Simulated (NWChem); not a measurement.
## Single-point calculation of MgZnN$_{2}$H$_{6}$S (part 1 of 3)

- system: MgZnN$_{2}$H$_{6}$S
- method: M06-2X/STO-3G, RKS (NWChem 7.3.0)

The run did not end well.

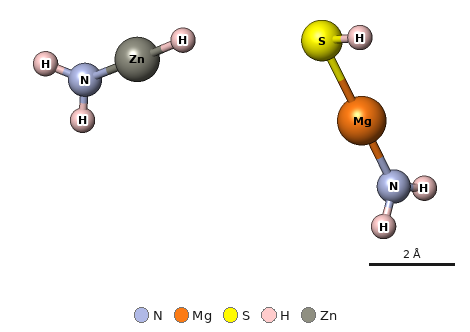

The input geometry (ball-and-stick view, seen at a tilt). Sticks mark near contacts. Bond lengths as drawn: H–N 1.01 Å, H–S 1.34 Å, H–Zn 1.52 Å, Mg–N 1.88 Å, Mg–S 2.29 Å and N–Zn 1.82 Å.

**Input file**
```
start work
memory stack 880 mb heap 220 mb global 1100 mb
geometry noautosym nocenter noautoz
N     -1.038820     0.204270    -1.107820
Mg     0.039780     0.010170     0.418580
S      1.330680    -0.219830     2.296280
H     -1.185520     1.053270    -1.632620
H     -1.575320    -0.522130    -1.557620
H      2.429180    -0.525730     1.583180
N     -4.603780     0.039410     6.291160
Zn    -2.943050    -0.104560     5.568900
H     -4.766650    -0.255970     7.242140
H     -5.415210    -0.192480     5.737970
H     -1.545080    -0.124930     4.965270
end
basis spherical bse
* library STO-3G
end
dft
xc m06-2x
grid fine
convergence energy 1e-08
maxiter 100
mulliken
noprint "final vectors analysis"
end
task dft energy
```

Run as:
```bash
nwchem work.nw > work.out
```

**Output**
```
Northwest Computational Chemistry Package (NWChem) 7.3.0
             --------------------------------------------------------

           Job information
           ---------------

    nwchem branch   = 7.3.0
    use scalapack   = T
    input           = work.nw
    prefix          = work.
    data base       = ./work.db
    status          = startup
    nproc           =        1

           Memory information
           ------------------

    heap     =     28835838 doubles =      220.0 Mbytes
    stack    =    115343355 doubles =      880.0 Mbytes
    global   =    144179200 doubles =     1100.0 Mbytes (distinct from heap & stack)
    total    =    288358393 doubles =     2200.0 Mbytes
    verify   = yes
    hardfail = no

           Directory information
           ---------------------

  0 permanent = .
  0 scratch   = .

                                NWChem Input Module
                                -------------------

 Scaling coordinates for geometry "geometry" by  1.889725989
 (inverse scale =  0.529177249)

                             Geometry "geometry" -> ""
                             -------------------------

 Output coordinates in angstroms (scale by  1.889725989 to convert to a.u.)

  No.       Tag          Charge          X              Y              Z
 ---- ---------------- ---------- -------------- -------------- --------------
    1 N                    7.0000    -1.03882000     0.20427000    -1.10782000
    2 Mg                  12.0000     0.03978000     0.01017000     0.41858000
    3 S                   16.0000     1.33068000    -0.21983000     2.29628000
    4 H                    1.0000    -1.18552000     1.05327000    -1.63262000
    5 H                    1.0000    -1.57532000    -0.52213000    -1.55762000
    6 H                    1.0000     2.42918000    -0.52573000     1.58318000
    7 N                    7.0000    -4.60378000     0.03941000     6.29116000
    8 Zn                  30.0000    -2.94305000    -0.10456000     5.56890000
    9 H                    1.0000    -4.76665000    -0.25597000     7.24214000
   10 H                    1.0000    -5.41521000    -0.19248000     5.73797000
   11 H                    1.0000    -1.54508000    -0.12493000     4.96527000

      Atomic Mass
      -----------

      N                 14.003070
      Mg                23.985040
      S                 31.972070
      H                  1.007825
      Zn                63.929100

 Effective nuclear repulsion energy (a.u.)     331.2582929644

            Nuclear Dipole moment (a.u.)
            ----------------------------
        X                 Y               Z
 ---------------- ---------------- ----------------
  -223.1389581151   -10.1936544139   494.0729037279

            XYZ format geometry
            -------------------
    11
 geometry
 N                    -1.03882000     0.20427000    -1.10782000
 Mg                    0.03978000     0.01017000     0.41858000
 S                     1.33068000    -0.21983000     2.29628000
 H                    -1.18552000     1.05327000    -1.63262000
 H                    -1.57532000    -0.52213000    -1.55762000
 H                     2.42918000    -0.52573000     1.58318000
 N                    -4.60378000     0.03941000     6.29116000
 Zn                   -2.94305000    -0.10456000     5.56890000
 H                    -4.76665000    -0.25597000     7.24214000
 H                    -5.41521000    -0.19248000     5.73797000
 H                    -1.54508000    -0.12493000     4.96527000

 ==============================================================================
                                internuclear distances
 ------------------------------------------------------------------------------
       center one      |      center two      | atomic units |  angstroms
 ------------------------------------------------------------------------------
    2 Mg               |   1 N                |     3.55095  |     1.87908
    3 S                |   2 Mg               |     4.32788  |     2.29021
    4 H                |   1 N                |     1.90641  |     1.00883
    5 H                |   1 N                |     1.90648  |     1.00887
    6 H                |   3 S                |     2.54152  |     1.34491
    8 Zn               |   7 N                |     3.43307  |     1.81670
    9 H                |   7 N                |     1.90679  |     1.00903
   10 H                |   7 N                |     1.90686  |     1.00906
   11 H                |   8 Zn               |     2.87779  |     1.52286
 ------------------------------------------------------------------------------
                         number of included internuclear distances:          9
 ==============================================================================

 ==============================================================================
                                 internuclear angles
 ------------------------------------------------------------------------------
        center 1       |       center 2       |       center 3       |  degrees
 ------------------------------------------------------------------------------
    2 Mg               |   1 N                |   4 H                |   126.37
    2 Mg               |   1 N                |   5 H                |   126.37
    4 H                |   1 N                |   5 H                |   107.26
    1 N                |   2 Mg               |   3 S                |   179.25
    2 Mg               |   3 S                |   6 H                |    92.78
    8 Zn               |   7 N                |   9 H                |   119.94
    8 Zn               |   7 N                |  10 H                |   119.93
    9 H                |   7 N                |  10 H                |   108.64
    7 N                |   8 Zn               |  11 H                |   176.22
 ------------------------------------------------------------------------------
                            number of included internuclear angles:          9
 ==============================================================================

 Summary of "ao basis" -> "" (spherical)
 ------------------------------------------------------------------------------
       Tag                 Description            Shells   Functions and Types
 ---------------- ------------------------------  ------  ---------------------
 *                           STO-3G                   on all atoms

                                 NWChem DFT Module
                                 -----------------

                      Basis "ao basis" -> "ao basis" (spherical)
                      -----
  [basis functions not shown]

 Summary of "ao basis" -> "ao basis" (spherical)
 ------------------------------------------------------------------------------
       Tag                 Description            Shells   Functions and Types
 ---------------- ------------------------------  ------  ---------------------
 N                           STO-3G                  3        5   2s1p
 Mg                          STO-3G                  5        9   3s2p
 S                           STO-3G                  5        9   3s2p
 H                           STO-3G                  1        1   1s
 Zn                          STO-3G                  8       18   4s3p1d

 Summary of "ao basis" -> "ao basis" (spherical)
 ------------------------------------------------------------------------------
       Tag                 Description            Shells   Functions and Types
 ---------------- ------------------------------  ------  ---------------------
 N                           STO-3G                  3        5   2s1p
 Mg                          STO-3G                  5        9   3s2p
 S                           STO-3G                  5        9   3s2p
 H                           STO-3G                  1        1   1s
 Zn                          STO-3G                  8       18   4s3p1d

  Caching 1-el integrals
  itol2e modified to match energy
  convergence criterion.
  tol_rho modified to match energy
  convergence criterion.

            General Information
            -------------------
          SCF calculation type: DFT
          Wavefunction type:  closed shell.
          No. of atoms     :    11
          No. of electrons :    78
           Alpha electrons :    39
            Beta electrons :    39
          Charge           :     0
          Spin multiplicity:     1
          Use of symmetry is: off; symmetry adaption is: off
          Maximum number of iterations: 100
          AO basis - number of functions:    52
                     number of shells:    30
          Convergence on energy requested:  1.00D-08
          Convergence on density requested:  1.00D-05
          Convergence on gradient requested:  5.00D-04

              XC Information
              --------------
                       M06-2X Method XC Functional
                     Hartree-Fock (Exact) Exchange  0.540
                        M06-2X Exchange Functional  1.000
                      M06-2X Correlation Potential  1.000

             Grid Information
             ----------------
          Grid used for XC integration:  fine
          Radial quadrature: Mura-Knowles
          Angular quadrature: Lebedev.
          Tag              B.-S. Rad. Rad. Pts. Rad. Cut. Ang. Pts.
          ---              ---------- --------- --------- ---------
          N                   0.65       70          11.0       590
          Mg                  1.50      123          14.0       770
          S                   1.00      123          13.0       770
          H                   0.35       60          12.0       590
          Zn                  1.35      140          13.0       974
          Grid pruning is: on
          Number of quadrature shells:   886
          Spatial weights used:  Erf1

          Convergence Information
          -----------------------
          Convergence aids based upon iterative change in
          total energy or number of iterations.
          Levelshifting, if invoked, occurs when the
          HOMO/LUMO gap drops below (HL_TOL):  1.00D-02
          DIIS, if invoked, will attempt to extrapolate
          using up to (NFOCK): 10 stored Fock matrices.

                    Damping( 0%)  Levelshifting(0.5)       DIIS
                  --------------- ------------------- ---------------
          dE  on:    start            ASAP                start
          dE off:    2 iters        100 iters           100 iters

      Screening Tolerance Information
      -------------------------------
          Density screening/tol_rho:  1.00D-11
          AO Gaussian exp screening on grid/accAOfunc:  18
          CD Gaussian exp screening on grid/accCDfunc:  20
          XC Gaussian exp screening on grid/accXCfunc:  20
          Schwarz screening/accCoul:  1.00D-09

      Superposition of Atomic Density Guess
      -------------------------------------

 Sum of atomic energies:       -2456.68548092

      Non-variational initial energy
      ------------------------------

 Total energy =   -2456.731442
 1-e energy   =   -4126.163341
 2-e energy   =    1338.173606
 HOMO         =       0.434706
 LUMO         =       0.560438

   Time after variat. SCF:      0.2

     ---------------------------------------------
      Total Density - Mulliken Population Analysis
     ---------------------------------------------

    Atom       Charge   Shell Charges
 -----------   ------   -------------------------------------------------------
    1 N    7     8.33   2.00  1.78  4.55
    2 Mg  12    12.21   2.00  2.00  5.60  1.96  0.65
    3 S   16    17.87   2.00  2.00  6.00  1.99  5.88
    4 H    1     0.80   0.80
    5 H    1     0.80   0.80
    6 H    1     1.99   1.99
    7 N    7     8.31   2.00  1.76  4.55
    8 Zn  30    24.32   2.00  2.00  6.00  2.00  5.94  1.92  4.28  0.19
    9 H    1     0.84   0.84
   10 H    1     0.84   0.84
   11 H    1     1.69   1.69
   Time prior to 1st pass:      0.2

 Grid_pts file          = ./work.gridpts.0
 Record size in doubles =  12289        No. of grid_pts per rec  =   3070
 Max. records in memory =    310        Max. recs in file   = *********

 Grid integrated density:      78.000062609515
 Requested integration accuracy:   0.10E-06

           Memory utilization after 1st SCF pass:
           Heap Space remaining (MW):        0.00                 593
          Stack Space remaining (MW):      115.34           115342796
```

Run time: the NWChem run behind this (11 atoms in its input) lasted 78 s of wall time on one thread of Intel Xeon Platinum 8559C (Emerald Rapids). The host was shared, so the time is rough.
